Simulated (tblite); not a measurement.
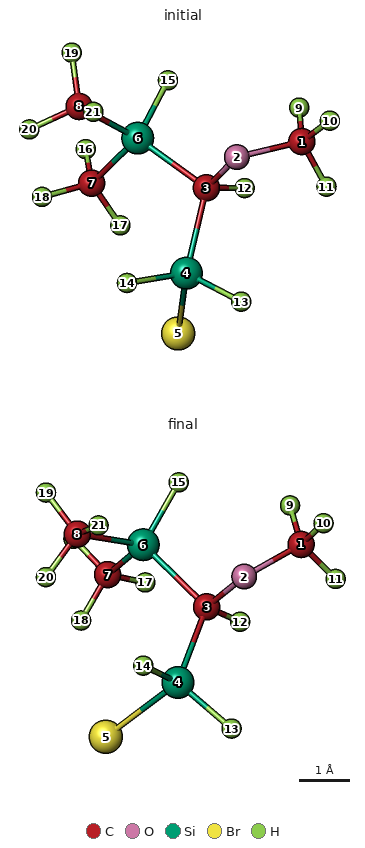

The structure of C₄H₁₃BrOSi₂ before (top) and after (bottom) a relaxation, at one scale.

The picture is a ball-and-stick view, seen at a tilt.

The calculation used GFN2-xTB geometry optimisation, gas phase in tblite 0.8.0. 

**What changed between the two?**

The largest move after the best rigid fit is that of Br5, 1.84 Å. Largest moves by element: Br 1.84 Å, H 1.42 Å, C 0.62 Å, Si 0.48 Å, O 0.29 Å. Some distances before and after: C3–Si4 1.825 → 1.894 Å, O2–C3 1.382 → 1.446 Å, C3–Si6 1.867 → 1.928 Å, Si6–C8 1.845 → 1.898 Å. Bond angles that change, for instance: O2–C3–Si4 112.1° → 98.7°, C3–Si6–C8 114.7° → 107.9°, H13–Si4–H14 106.8° → 112.8°. Among other motions, groups turn about Si6–C7 by about 40°, Si6–C8 by about 40°, C3–Si6 by about 30°. Over 203 geometry steps the energy falls by 18.2 kcal/mol. The run took 7.5 s on 1 thread of Intel(R) Xeon(R) Processor @ 2.50GHz (shared host).
